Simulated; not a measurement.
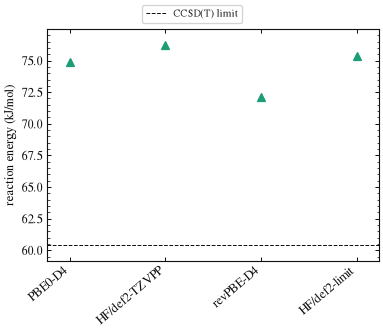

Electronic reaction energy of C₂H₈BrNO₂Si (CN(C)[Si](O)(O)Br) + InH₃O ([OH][InH2]) → SiH₃O₂Br (O[SiH](O)Br) + C₂H₈InNO (C[N](C)[InH][OH]) (SMILES in brackets) at several levels (functionals in def2-TZVPP unless a basis is named), isolated molecules at PBE0-D4 triple-zeta geometries, minima by their frequencies, no zero-point or thermal terms. The line is frozen-core CCSD(T) at the basis limit (MP2 extrapolated from triple and quadruple zeta, plus CCSD(T) less MP2 in a smaller set). Core potentials past Kr. The limit lies 6.0 kJ/mol from CCSD(T)/def2-TZVPP, so the line itself is uncertain by a part of that.

What range do the values span, the line included?

From 60.4 kJ/mol (CCSD(T) limit) to 76.2 kJ/mol (HF/def2-TZVPP).

Give the values.

| level | kJ/mol | less CCSD(T) limit |
| --- | --- | --- |
| PBE0-D4 | 74.9 | 14.4 |
| HF/def2-TZVPP | 76.2 | 15.8 |
| revPBE-D4 | 72.1 | 11.7 |
| HF/def2-limit | 75.4 | 14.9 |
| CCSD(T) limit | 60.4 | 0.0 |

Known limits of this run: no scalar relativity up to krypton; outer-core shells are correlated without core-valence functions, which makes the correlated values less sure; spin-orbit coupling is left out, and with In it can shift these values; one conformer of each flexible molecule.
